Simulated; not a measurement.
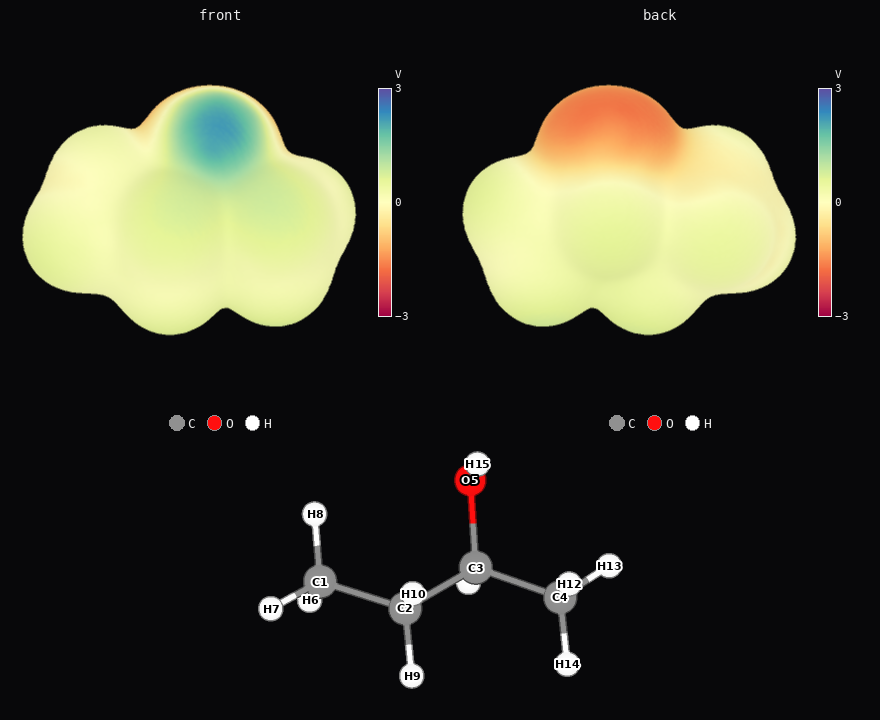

*C4H10O (SMILES CC[C@H](C)O). The electrostatic potential painted on the density surface at 0.002 e/bohr³, seen from the front and from behind; red is negative and blue positive. The bare structure is drawn below in the same view.*

Geometry: B3LYP-D3(BJ)/def2-SVP.

Level of theory: isolated molecule in a Gaussian basis; Kohn-Sham density functional theory, functional PBE0.

```yaml
atoms:
  - { symbol: C, position_ang: [-0.1108, -1.9923, 0.6884] }
  - { symbol: C, position_ang: [0.9987, -1.0264, 1.0962] }
  - { symbol: C, position_ang: [1.2763, 0.0553, 0.0460] }
  - { symbol: C, position_ang: [2.4183, 0.9834, 0.4518] }
  - { symbol: O, position_ang: [0.1017, 0.7947, -0.2626] }
  - { symbol: H, position_ang: [0.1716, -2.5610, -0.2131] }
  - { symbol: H, position_ang: [-0.3331, -2.7164, 1.4875] }
  - { symbol: H, position_ang: [-1.0316, -1.4388, 0.4517] }
  - { symbol: H, position_ang: [1.9346, -1.5766, 1.2971] }
  - { symbol: H, position_ang: [0.7334, -0.5246, 2.0472] }
  - { symbol: H, position_ang: [1.5438, -0.4435, -0.9027] }
  - { symbol: H, position_ang: [2.1860, 1.4901, 1.4054] }
  - { symbol: H, position_ang: [2.5751, 1.7554, -0.3162] }
  - { symbol: H, position_ang: [3.3599, 0.4289, 0.5907] }
  - { symbol: H, position_ang: [-0.1646, 1.2657, 0.5397] }
```

> Which sites attract a positive test charge, and which a negative one?

A positive charge is drawn to the negative regions and a negative charge to the positive ones. The most negative region (about −1.7 V) lies over O5, the most positive (about +2.1 V) over H15. O5 is a likely acceptor of a hydrogen bond.

The run behind this (15 atoms in its input) took 5.4 s on 2 threads of Arm Neoverse V2. Launch command: `dft run input.yaml --threads 2 --pin off --max-ram 4350MiB --events-out events.jsonl --progress --plain --runs-dir runs`. The host was shared, so the time is rough. The program was a development build.
